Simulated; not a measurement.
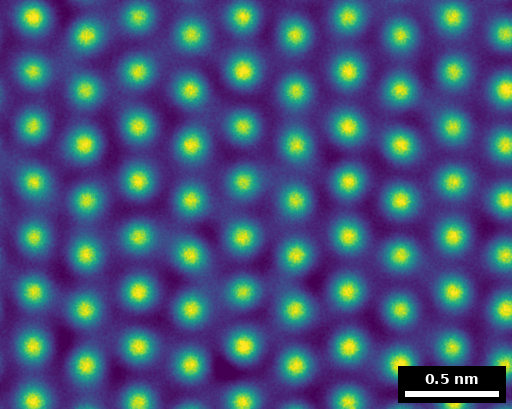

Z-contrast image of Tm (P6_3/mmc, No. 194) along [100]. Simulation: incoherent imaging, intensity Z^1.6 per atom, probe width 1.30 Å, thin sample. The probe carries 15 % of its weight in a tail 2.5 times as wide. Shot noise and the speckle of an amorphous layer were added. Structure used: the input geometry of an electronic-structure calculation (not necessarily at equilibrium).

Interpret the image.

The columns repeat on a rectangular net of 2.96 × 5.66 Å (plane group p2mg). All columns are alike (Tm). The shortest distance between visible columns is 2.96 Å in projection. Along the beam the structure repeats every 3.42 Å (by the cell; the image doesn't show it).

The run behind this (2 atoms in its input) took 41 s on 4 threads (processor not recorded). The program was a development build.
